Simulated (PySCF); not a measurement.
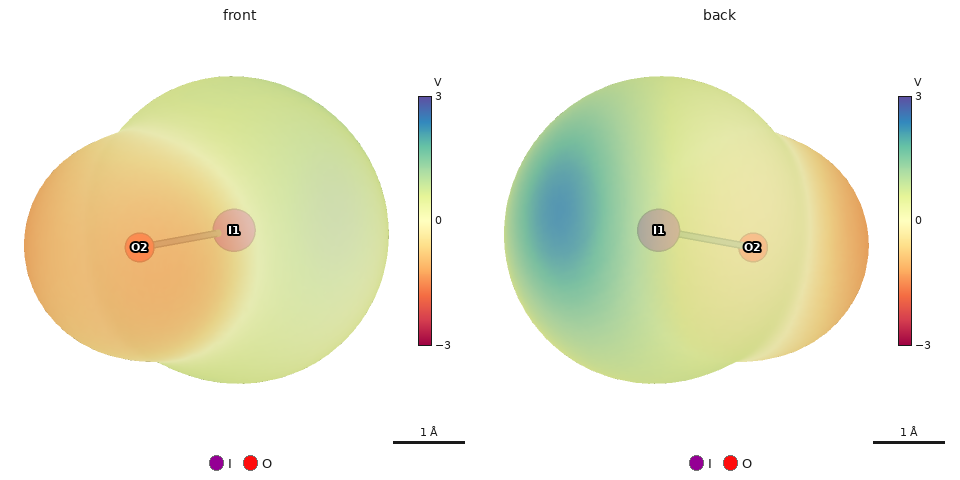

*IO (doublet). The electrostatic potential painted on the density surface at 0.002 e/bohr³, seen from the front and from behind; the colour scale runs from red (negative) to blue (positive).*

Core potentials replace the inner electrons of I.

Computed with PBE0/def2-TZVPP, non-relativistic Hamiltonian with scalar-relativistic core potentials where named, at a bond length of 1.874 Å in PySCF.

Question: Where is the surface potential most negative and most positive?

Answer: The most negative region (about −1.2 V, or −28 kcal/mol for a unit charge) lies over O2, the most positive (about +2.3 V, or +53 kcal/mol for a unit charge) over I1. I1 shows a σ-hole: about +2.3 V, or +53 kcal/mol for a unit charge at the tip opposite its bond, against about +0.4 V, or +9 kcal/mol for a unit charge on its flanks. O2 is a likely acceptor of a hydrogen bond.
